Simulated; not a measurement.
# YC: phonon dispersion

YC in the cubic space group Fm3̄m, with a = 5.033 Å. The plot shows phonons computed with PBEsol from force constants that density-functional perturbation theory gave on 4 × 4 × 4 wavevectors, at the computed lattice constants. Acoustic and optical branches have colours of their own. The density of states is smoothed a little.

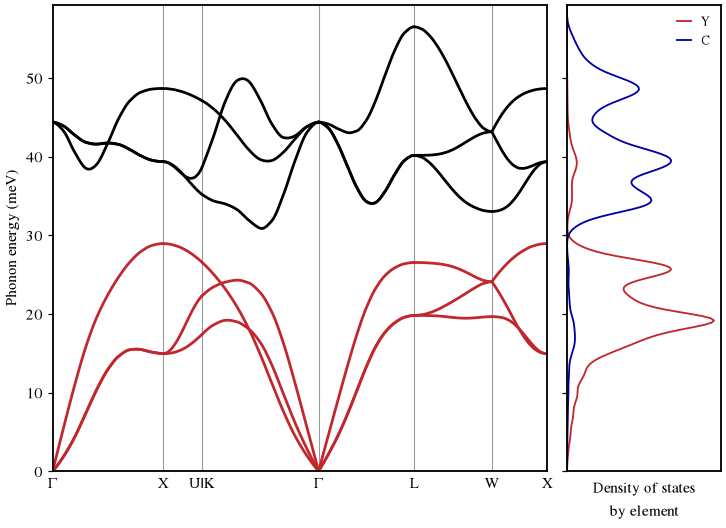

With two atoms in the primitive cell there are six branches, three of them acoustic. On the lines shown the spectrum ends at 56.5 meV, at L. In the lowest 30 % of the frequency range Y has 89 % of the density of states, in the highest quarter C has 98 %. The zero-point energy comes to 45.9 meV per atom.

The structure was drawn up for calculations; no measured crystal of this kind stands behind it.

Run time: 11 min on 4 threads of Arm Neoverse N1, shared host (DFPT phonons, PBEsol, YC, 2 atoms, k-mesh 12×12×12, cutoff 1115.7 eV, q-mesh 4×4×4).
